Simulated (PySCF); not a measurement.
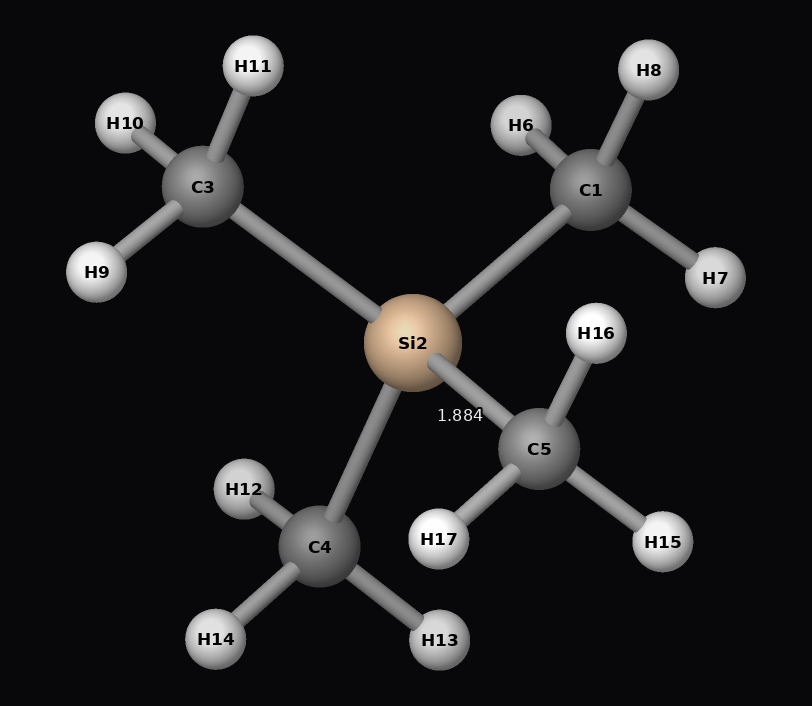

Bond lengths are marked in Å; every bond is drawn as one stick. Computed geometry: PBE0-D3(BJ)/def2-SVP optimisation. No frequency run is at hand to confirm it as a minimum.

> Assign a bond order to each marked bond.

Si2–C5 single.

> Write the SMILES.

C[Si](C)(C)C

The PBE0-D3(BJ)/def2-SVP geometry optimisation behind this (17 atoms in its input) took 36 s (wall time) on one thread (processor not recorded).
